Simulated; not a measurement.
# TlCo2: the cost of one run

Program: an electronic-structure code. Level of theory: DFT PBE, scalar-relativistic, plane waves, PAW. These are calculated values, not measurements.

1 further run of the same task is left out (it didn't finish).

## 1. The structure to begin with

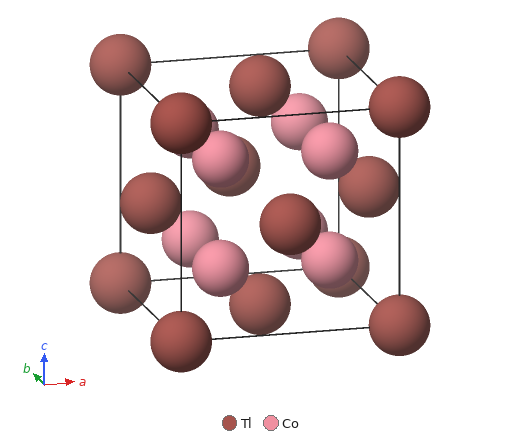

Start, viewed slightly off an axis; thallium brown, cobalt pink. Atoms on the faces are drawn again on the opposite ones. The cell drawn here is the conventional one.

As a file:

```cif
data_structure
_symmetry_space_group_name_H-M 'Fm-3m'
_symmetry_Int_Tables_number 225
_cell_length_a 5.7736
_cell_length_b 5.7736
_cell_length_c 5.7736
_cell_angle_alpha 90.000
_cell_angle_beta 90.000
_cell_angle_gamma 90.000
_cell_volume 192.46
loop_
_atom_site_label
_atom_site_type_symbol
_atom_site_symmetry_multiplicity
_atom_site_Wyckoff_symbol
_atom_site_fract_x
_atom_site_fract_y
_atom_site_fract_z
_atom_site_occupancy
Tl1 Tl 4 a 0.00000 0.00000 0.00000 1
Co1 Co 8 c 0.25000 0.75000 0.75000 1
```

This is candidate A: fluorite type (Fm-3m, No. 225).

(A quick probe on a coarse mesh, which set the mesh and smearing, is not shown.)

## 3. A loose first relaxation (candidate A)

Contents of input.yaml:

```yaml
crystal:
  lattice:
    - [0.0, 2.8867869118, 2.8867869118]
    - [2.8867869118, 0.0, 2.8867869118]
    - [2.8867869118, 2.8867869118, 0.0]
  atoms:
    - { symbol: Tl, position: [0.0, 0.0, 0.0] }
    - { symbol: Co, position: [0.25, 0.25, 0.25], spin: 1.27 }
    - { symbol: Co, position: [0.75, 0.75, 0.75], spin: 1.27 }
basis:
  ecutwfc: 420
kpoints:
  mp_grid: { grid: [6, 6, 6] }
hamiltonian:
  xc: pbe
scf:
  occupations: { method: gaussian, width: 0.1 }
  lower_state_search: "off"
output:
  forces: true
  stress: true
  eigenvalues: true
  populations: true
magnetization:
  spin_polarized: true
relax:
  adjacent_minimum: "off"
  f_tol: 0.04
  max_steps: 70
  cell: { stress_tol: 0.4 }
```

Launch:

```console
> dft run input.yaml --threads 1 --pin off --max-ram 2560MiB --backend cpu --events-out ev --progress --plain --runs-dir out
```

**Question.** How long does this run take on 1 thread of Arm Neoverse V2, shared host, and how much memory does it need?

About 18 s, with a peak of 0.34 GiB.
